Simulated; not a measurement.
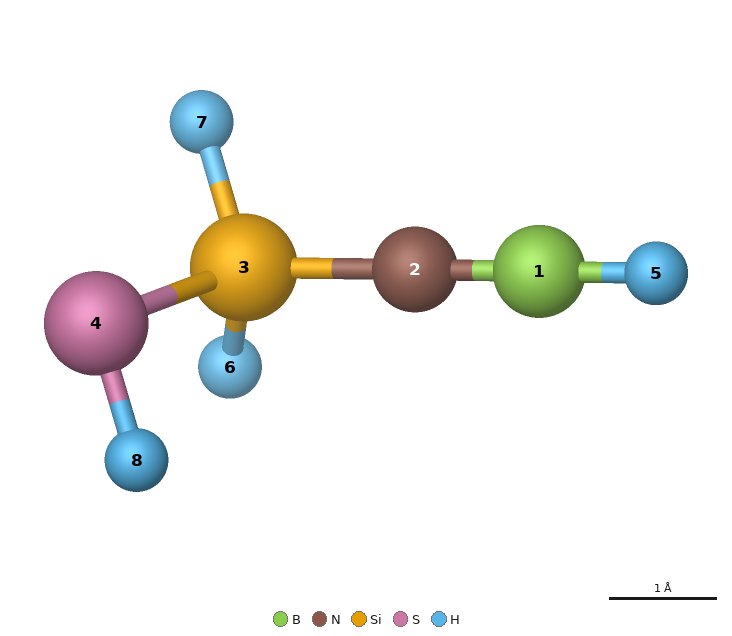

The view is orthographic, and the bar gives the scale. The computed structure is the end point of a PBE0-D4/def2-TZVP optimisation. No frequency run is at hand to confirm it as a minimum.

Reconstruct the coordinates (Å) as seen: x to the right, y up, z towards the viewer, origin at the mean of the atomic positions.

```xyz
8
BH4NSSi
B    2.12   0.21   0.41
N    0.94   0.23  -0.02
Si  -0.67   0.25  -0.55
S   -2.06  -0.27   0.98
H    3.22   0.20   0.81
H   -0.80  -0.68  -1.70
H   -1.07   1.62  -0.95
H   -1.68  -1.56   1.02
```

The PBE0-D4/def2-TZVP relaxation behind this (8 atoms in its input) took 54 s of wall time on 2 threads of Intel Xeon Platinum 8259CL. The host was shared with other jobs. The program was a development build.
